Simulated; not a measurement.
# Co7NiO8: single-point calculation (part 1 of 2)

- system: Co7NiO8 (Fm-3m, 16 atoms in the cell)
- method: DFT PBE+U, scalar-relativistic, plane waves, PAW, Ueff = 3.32 eV on Co d; Ueff = 6.2 eV on Ni d

The structure was built on a prototype by a generator; it need not be a known phase. The run did not end well.

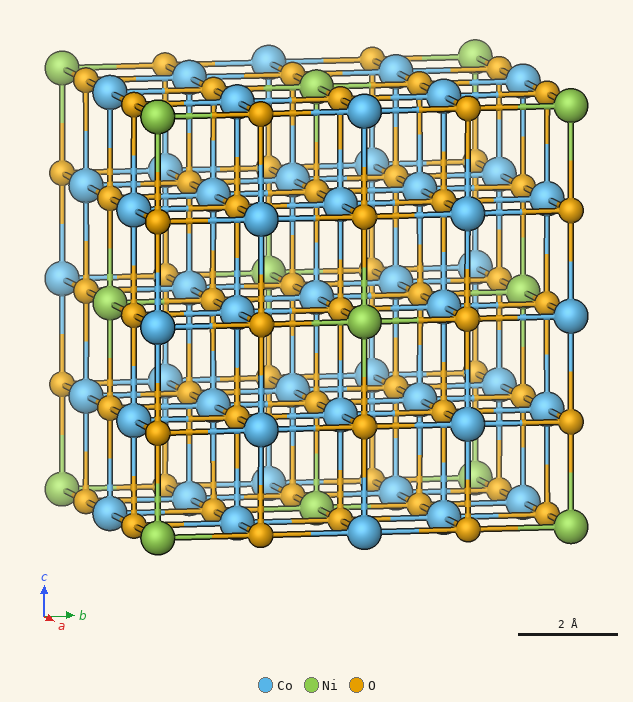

**Figure 1.** The input geometry (ball-and-stick view of the cell 4 times as large as that of the calculation, set on its symmetry axes, seen slightly off an axis).

**The input**
```yaml
crystal:
  lattice:
    - [0.0, -4.3124751963, -4.3124751963]
    - [-4.3124751963, -4.3124751963, 0.0]
    - [-4.3124751963, 0.0, -4.3124751963]
  atoms:
    - { symbol: Co, position: [0.5, 0.5, 0.5], spin: 2.74 }
    - { symbol: Co, position: [0.5, 0.0, 0.5], spin: 2.88 }
    - { symbol: Co, position: [0.5, 0.5, 0.0], spin: 2.88 }
    - { symbol: Co, position: [0.5, 0.0, 0.0], spin: 2.88 }
    - { symbol: Co, position: [0.0, 0.5, 0.5], spin: 2.88 }
    - { symbol: Co, position: [0.0, 0.0, 0.5], spin: 2.88 }
    - { symbol: Co, position: [0.0, 0.5, 0.0], spin: 2.88 }
    - { symbol: Ni, position: [0.0, 0.0, 0.0], spin: -1.85 }
    - { symbol: O, position: [0.25, 0.25, 0.25], spin: 0.28 }
    - { symbol: O, position: [0.249024257, 0.750975743, 0.249024257], spin: 0.17 }
    - { symbol: O, position: [0.249024257, 0.249024257, 0.750975743], spin: 0.17 }
    - { symbol: O, position: [0.249024257, 0.750975743, 0.750975743], spin: 0.17 }
    - { symbol: O, position: [0.750975743, 0.249024257, 0.249024257], spin: 0.17 }
    - { symbol: O, position: [0.750975743, 0.750975743, 0.249024257], spin: 0.17 }
    - { symbol: O, position: [0.750975743, 0.249024257, 0.750975743], spin: 0.17 }
    - { symbol: O, position: [0.75, 0.75, 0.75], spin: 0.28 }
basis:
  ecutwfc: 420
kpoints:
  mp_grid: { grid: [8, 8, 8] }
  band_path: { path: [[0.0, 0.0, 0.0], [0.05, 0.0, 0.0]], npoints: 1 }
hamiltonian:
  xc: pbe
  hubbard:
    sites:
      - { species: Co, l: d, u_eff: 3.32 }
      - { species: Ni, l: d, u_eff: 6.2 }
scf:
  occupations: { method: gaussian, width: 0.1 }
  n_extra_bands: 11
output:
  forces: true
  stress: true
  eigenvalues: true
  populations: true
  write_density: true
  write_potential: true
  elf: true
  volumetric_format: npy
magnetization:
  spin_polarized: true
```

Launched with:
```bash
dft run input.yaml --threads 4 --pin off --max-ram 10240MiB --backend cpu --events-out ev --progress --plain --runs-dir out
```

**What the program printed**
```
Warning: the band count 104 (scf.n_extra_bands) hosts the net moment |M| = 19.7500 μB (N_el = 185) but caps the reachable moment at 2·n_bands − N_el = 23.0000 μB, below the 126 bands that the automatic rule leaves for it — a moment growing past the seed, or the majority channel's smearing tail, pins there with fewer empty majority states than that count leaves; raise or omit scf.n_extra_bands unless the cap is intended
Co: projections on atomic orbitals take those of the free atom [Ne] 3s2 3p6 3d7 4s2, of charge +0.00 (hamiltonian.pseudopotentials.projection_atoms); the dataset's partial waves leave at most 1.4e-6 of an orbital's norm unspanned inside its sphere
Ni: projections on atomic orbitals take those of the free atom [Ne] 3s2 3p6 3d8 4s2, of charge +0.00 (hamiltonian.pseudopotentials.projection_atoms); the dataset's partial waves leave at most 1.6e-6 of an orbital's norm unspanned inside its sphere
O: projections on atomic orbitals take those of the free atom [He] 2s2 2p4, of charge +0.00 (hamiltonian.pseudopotentials.projection_atoms); the dataset's partial waves leave at most 1.9e-8 of an orbital's norm unspanned inside its sphere
scf.n_extra_bands = 11 over 93 filled bands (N_el = 185.0): the run solves 104 bands
Engine: dft, aarch64-unknown-linux-gnu
Pseudopotentials: kind: paw
Pseudopotential: Co, paw, valence charge 17, recommended cutoff 420 eV (normal), Co.paw
Pseudopotential: Ni, paw, valence charge 18, recommended cutoff 420 eV (normal), Ni.paw
Pseudopotential: O, paw, valence charge 6, recommended cutoff 420 eV (normal), O.paw
Functional definition: PBE
  parameter kappa = 0.804
  parameter beta = 0.06672455060314922
  exchange = pbe_x(kappa = kappa, mu = beta*pi^2/3)
  correlation = pbe_c(beta = beta)
Crystal: 16 atoms, lattice volume = 160.402 Å³
Basis set: ecut = 420 eV, 3119 PW (Γ), exchange–correlation on 90×90×90 points (8 copies of the dense FFT grid, shifted against one another)
Bands: 104, of which v1, the nominal top of the filled ones, is band 93 counted from 1 (92 counted from 0)
Symmetry: 48 space group operations
Space group: Fm-3m (ITA 225), of the structure as read, at distance tolerance 5.4e-5 Å
Magnetic group: BNS 225.116 (UNI 1618), of the structure as read, at distance tolerance 5.4e-5 Å
k-points: 29 of 512
Non-local potential: Co, projectors of the file, l = 0: 3, l = 1: 2, l = 2: 3, l = 3: 1
Non-local potential: Ni, projectors of the file, l = 0: 3, l = 1: 2, l = 2: 3, l = 3: 1
Non-local potential: O, projectors of the file, l = 0: 2, l = 1: 2, l = 2: 1
PAW form: soft (Blöchl's): semilocal exchange-correlation on the pseudo side does not see the compensation charge
PAW one-centre angular grid: Co, 590 points (default); XC on 64 Gauss nodes
PAW one-centre angular grid: Ni, 590 points (default); XC on 64 Gauss nodes
PAW one-centre angular grid: O, 110 points (default); XC on 64 Gauss nodes
Initial density: superposition of atomic densities (chi_scale 0.1, normalization cell, long waves kept (reshape's long-wave potential 0.00 eV rms))
Starting moments: Σ|m| = 23.45 μB on 16 of 16 sites
Initial wavefunctions: pseudopotential atomic-orbital guess
Functional: x = pbe(κ = 0.804, μ = 0.2195149727645171), c = pbe(β = 0.06672455060314922)
SCF iter   1: F=—  HF=-46252.119874 eV  |F-HF|=—  |Δ(HF+E_count)|=         —  Δρ=3.44e-1 (↑1.79e-1 ↓3.44e-1)  dr2=2.82e2  dr2_m=3.18e1  M=10.045 μB ∫|m|=10.636 μB  β_m=0.30  ethr=3.10e-3  ⟨swp⟩=4.1  Hψ=19292  notcnv=0
preconditioner: auto → Kerker (q_TF=auto, 2.794 Å⁻¹)  [metal: Δε(μ)=0.003 eV  Ē_g=6.103 eV  σ=0.100 eV  W_gap=0.02  n_scr=58 (ndim 8)  ℏωp=32.3 eV  f_vac=0.000  D(μ)=26.50/eV (n_scr^D=458)]
spin=Collinear: Kerker preconditioning applied to the charge; magnetization (m = ρ↑ − ρ↓) channel mixes plain (no charge-response kernel on spin).
SCF iter   2: F=—  HF=-46236.014122 eV  |F-HF|=—  |Δ(HF+E_count)|=    1.61e1  Δρ=1.77e-1 (↑1.09e-1 ↓1.77e-1)  dr2=5.45e1  dr2_m=1.52e1  M=22.807 μB ∫|m|=23.045 μB  β_m=0.30  ethr=3.10e-3  ⟨swp⟩=3.7  Hψ=16380  notcnv=0  defer=36
SCF iter   3: F=—  HF=-46234.371415 eV  |F-HF|=—  |Δ(HF+E_count)|=    1.64e0  Δρ=9.65e-2 (↑7.41e-2 ↓9.65e-2)  dr2=1.75e1  dr2_m=4.77e0  M=18.980 μB ∫|m|=21.904 μB  β_m=0.30  ethr=3.10e-3  ⟨swp⟩=2.7  Hψ=14255  notcnv=0  defer=29
SCF iter   4: F=—  HF=-46236.148251 eV  |F-HF|=—  |Δ(HF+E_count)|=    1.78e0  Δρ=1.26e-1 (↑4.84e-2 ↓1.26e-1)  dr2=2.32e1  dr2_m=6.63e0  M=19.000 μB ∫|m|=22.108 μB  β_m=0.30  ethr=3.10e-3  ⟨swp⟩=2.5  Hψ=13589  notcnv=0  defer=29
SCF iter   5: F=—  HF=-46237.324117 eV  |F-HF|=—  |Δ(HF+E_count)|=    1.18e0  Δρ=6.20e-2 (↑4.05e-2 ↓6.20e-2)  dr2=5.77e0  dr2_m=1.84e0  M=19.000 μB ∫|m|=22.287 μB  β_m=0.30  ethr=3.10e-3  ⟨swp⟩=2.2  Hψ=9730  notcnv=1  defer=29
SCF iter   6: F=—  HF=-46241.095583 eV  |F-HF|=—  |Δ(HF+E_count)|=    3.77e0  Δρ=1.44e-1 (↑3.39e-2 ↓1.44e-1)  dr2=3.45e1  dr2_m=6.54e0  M=18.798 μB ∫|m|=21.536 μB  β_m=0.30  ethr=3.10e-3  ⟨swp⟩=3.6  Hψ=13402  notcnv=0  defer=29
SCF iter   7: F=—  HF=-46240.133374 eV  |F-HF|=—  |Δ(HF+E_count)|=   9.62e-1  Δρ=8.74e-2 (↑2.30e-2 ↓8.74e-2)  dr2=1.53e1  dr2_m=2.49e0  M=18.904 μB ∫|m|=22.229 μB  β_m=0.30  ethr=3.10e-3  ⟨swp⟩=2.3  Hψ=12795  notcnv=0  defer=29
SCF iter   8: F=—  HF=-46240.691339 eV  |F-HF|=—  |Δ(HF+E_count)|=   5.58e-1  Δρ=6.32e-2 (↑2.43e-2 ↓6.32e-2)  dr2=1.03e1  dr2_m=1.22e0  M=18.771 μB ∫|m|=22.239 μB  β_m=0.30  ethr=3.10e-3  ⟨swp⟩=2.0  Hψ=8100  notcnv=0  defer=29
SCF iter   9: F=—  HF=-46241.168304 eV  |F-HF|=—  |Δ(HF+E_count)|=   4.77e-1  Δρ=4.58e-2 (↑2.43e-2 ↓4.58e-2)  dr2=7.16e0  dr2_m=5.57e-1  M=18.377 μB ∫|m|=21.914 μB  β_m=0.30  ethr=3.10e-3  ⟨swp⟩=2.0  Hψ=6688  notcnv=0  defer=29
Mixer restart at iter 9: flushing history
spin-set hold released at iteration 9 (site moments contracting): the magnetisation degrees of freedom join the quasi-Newton model from the next iteration; the mixer history was flushed
SCF iter  10: F=—  HF=-46242.062814 eV  |F-HF|=—  |Δ(HF+E_count)|=   8.95e-1  Δρ=8.02e-2 (↑1.32e-2 ↓8.02e-2)  dr2=6.22e0  dr2_m=2.66e0  M=19.000 μB ∫|m|=22.474 μB  β_m=0.23  ethr=3.10e-3  ⟨swp⟩=2.6  Hψ=9234  notcnv=0  defer=28
SCF iter  11: F=—  HF=-46241.972053 eV  |F-HF|=—  |Δ(HF+E_count)|=   9.08e-2  Δρ=4.08e-2 (↑1.53e-2 ↓4.08e-2)  dr2=7.47e-1  dr2_m=9.95e-1  M=18.985 μB ∫|m|=22.511 μB  β_m=0.12  ethr=3.10e-3  ⟨swp⟩=2.1  Hψ=9200  notcnv=0  defer=29
SCF iter  12: F=—  HF=-46242.451060 eV  |F-HF|=—  |Δ(HF+E_count)|=   4.79e-1  Δρ=2.52e-2 (↑1.36e-2 ↓2.52e-2)  dr2=2.41e-1  dr2_m=4.53e-1  M=18.845 μB ∫|m|=22.395 μB  β_m=0.37  ethr=4.04e-4  ⟨swp⟩=2.4  Hψ=9681  notcnv=0  defer=25
SCF iter  13: F=—  HF=-46243.467894 eV  |F-HF|=—  |Δ(HF+E_count)|=    1.02e0  Δρ=9.90e-3 (↑4.01e-3 ↓9.90e-3)  dr2=1.07e-1  dr2_m=3.94e-2  M=18.931 μB ∫|m|=22.534 μB  β_m=0.53  ethr=1.30e-4  ⟨swp⟩=2.2  Hψ=12959  notcnv=0  defer=28
SCF iter  14: F=—  HF=-46243.560970 eV  |F-HF|=—  |Δ(HF+E_count)|=   9.31e-2  Δρ=1.74e-2 (↑4.03e-3 ↓1.74e-2)  dr2=4.43e-1  dr2_m=1.03e-1  M=18.707 μB ∫|m|=22.325 μB  β_m=0.76  ethr=5.79e-5  ⟨swp⟩=2.0  Hψ=12432  notcnv=0  defer=28  recentre
SCF iter  15: F=—  HF=-46243.593156 eV  |F-HF|=—  |Δ(HF+E_count)|=   3.22e-2  Δρ=7.92e-3 (↑1.96e-3 ↓7.92e-3)  dr2=6.77e-2  dr2_m=2.49e-2  M=18.998 μB ∫|m|=22.584 μB  β_m=0.88  ethr=5.79e-5  ⟨swp⟩=2.6  Hψ=12919  notcnv=0  defer=29
SCF iter  16: F=—  HF=-46243.617554 eV  |F-HF|=—  |Δ(HF+E_count)|=   2.44e-2  Δρ=8.63e-3 (↑2.54e-3 ↓8.63e-3)  dr2=1.08e-1  dr2_m=2.79e-2  M=19.000 μB ∫|m|=22.577 μB  β_m=0.94  ethr=3.66e-5  ⟨swp⟩=2.2  Hψ=10377  notcnv=0  defer=28
SCF iter  17: F=—  HF=-46243.622474 eV  |F-HF|=—  |Δ(HF+E_count)|=   4.92e-3  Δρ=6.03e-3 (↑1.01e-3 ↓6.03e-3)  dr2=5.88e-2  dr2_m=1.30e-2  M=19.000 μB ∫|m|=22.573 μB  β_m=0.88  ethr=3.66e-5  ⟨swp⟩=2.4  Hψ=8552  notcnv=0  defer=28
SCF iter  18: F=—  HF=-46243.619942 eV  |F-HF|=—  |Δ(HF+E_count)|=   2.53e-3  Δρ=2.55e-3 (↑4.61e-4 ↓2.55e-3)  dr2=1.45e-2  dr2_m=2.21e-3  M=18.997 μB ∫|m|=22.579 μB  β_m=0.82  ethr=3.18e-5  ⟨swp⟩=2.3  Hψ=9214  notcnv=0  defer=27
SCF iter  19: F=—  HF=-46243.619066 eV  |F-HF|=—  |Δ(HF+E_count)|=   8.76e-4  Δρ=1.14e-3 (↑6.50e-4 ↓1.14e-3)  dr2=4.06e-3  dr2_m=3.25e-4  M=18.993 μB ∫|m|=22.576 μB  β_m=0.76  ethr=7.83e-6  ⟨swp⟩=2.2  Hψ=11917  notcnv=0  defer=27
SCF iter  20: F=—  HF=-46243.618364 eV  |F-HF|=—  |Δ(HF+E_count)|=   7.02e-4  Δρ=2.64e-4 (↑1.96e-4 ↓2.64e-4)  dr2=4.43e-4  dr2_m=1.12e-5  M=18.987 μB ∫|m|=22.575 μB  β_m=0.76  ethr=2.20e-6  ⟨swp⟩=2.1  Hψ=11929  notcnv=0  defer=24
SCF iter  21: F=—  HF=-46243.618304 eV  |F-HF|=—  |Δ(HF+E_count)|=   6.03e-5  Δρ=1.16e-4 (↑8.99e-5 ↓1.16e-4)  dr2=1.13e-4  dr2_m=1.35e-6  M=18.986 μB ∫|m|=22.573 μB  β_m=0.85  ethr=2.39e-7  ⟨swp⟩=2.0  Hψ=9150  notcnv=0  defer=21
SCF iter  22: F=—  HF=-46243.618288 eV  |F-HF|=—  |Δ(HF+E_count)|=   1.64e-5  Δρ=9.53e-5 (↑9.53e-5 ↓8.07e-5)  dr2=5.11e-5  dr2_m=7.00e-7  M=18.985 μB ∫|m|=22.571 μB  β_m=0.75  ethr=6.10e-8  ⟨swp⟩=2.0  Hψ=9010  notcnv=0  defer=21
SCF iter  23: F=—  HF=-46243.618276 eV  |F-HF|=—  |Δ(HF+E_count)|=   1.18e-5  Δρ=4.56e-5 (↑2.19e-5 ↓4.56e-5)  dr2=5.41e-6  dr2_m=4.43e-7  M=18.985 μB ∫|m|=22.571 μB  β_m=0.82  ethr=2.76e-8  ⟨swp⟩=2.0  Hψ=11048  notcnv=0  defer=21
SCF iter  24: F=—  HF=-46243.618275 eV  |F-HF|=—  |Δ(HF+E_count)|=   5.72e-7  Δρ=3.86e-5 (↑1.85e-5 ↓3.86e-5)  dr2=3.57e-6  dr2_m=2.96e-7  M=18.984 μB ∫|m|=22.570 μB  β_m=0.90  ethr=2.93e-9  ⟨swp⟩=2.0  Hψ=9119  notcnv=0  defer=21
SCF iter  25: F=—  HF=-46243.618275 eV  |F-HF|=—  |Δ(HF+E_count)|=   9.90e-8  Δρ=3.72e-5 (↑1.39e-5 ↓3.72e-5)  dr2=2.92e-6  dr2_m=3.09e-7  M=18.985 μB ∫|m|=22.571 μB  β_m=0.75  ethr=1.93e-9  ⟨swp⟩=2.0  Hψ=10931  notcnv=0  defer=21
SCF iter  26: F=—  HF=-46243.618275 eV  |F-HF|=—  |Δ(HF+E_count)|=   2.64e-7  Δρ=1.59e-5 (↑5.56e-6 ↓1.59e-5)  dr2=5.64e-7  dr2_m=5.27e-8  M=18.984 μB ∫|m|=22.570 μB  β_m=0.87  ethr=1.58e-9  ⟨swp⟩=2.0  Hψ=6765  notcnv=0  defer=21
SCF iter  27: F=—  HF=-46243.618275 eV  |F-HF|=—  |Δ(HF+E_count)|=   3.44e-8  Δρ=7.02e-6 (↑3.87e-6 ↓7.02e-6)  dr2=1.19e-7  dr2_m=7.60e-9  M=18.984 μB ∫|m|=22.570 μB  β_m=0.77  ethr=3.05e-10  ⟨swp⟩=2.0  Hψ=9046  notcnv=0  defer=21
SCF iter  28: F=-46243.618275 eV  HF=-46243.618275 eV  |F-HF|=8.51e-10  |Δ(HF+E_count)|=   1.67e-8  Δρ=8.73e-7 (↑7.26e-7 ↓8.73e-7)  dr2=1.85e-9  dr2_m=3.85e-10  M=18.984 μB ∫|m|=22.570 μB  ethr=5.41e-11  ⟨swp⟩=9.2  Hψ=38628  notcnv=0
SCF 1 converged in 28 iterations: F = -46243.618275 eV  dr2 = 1.85e-9
  greatest PAW one-centre occupation: 1.004 electrons in one spin orbital (limit 2), on the Co atom at site 0 (counted from 0), in its partial waves of l = 1
Symmetry: 16 space group operations
```

Timing: the run behind this (16 atoms in its input) was stopped at its time limit after 23 min of wall time on 4 threads of Arm Neoverse V2, with a peak memory of 8 GiB. The machine was shared with other jobs. The program was a development build.
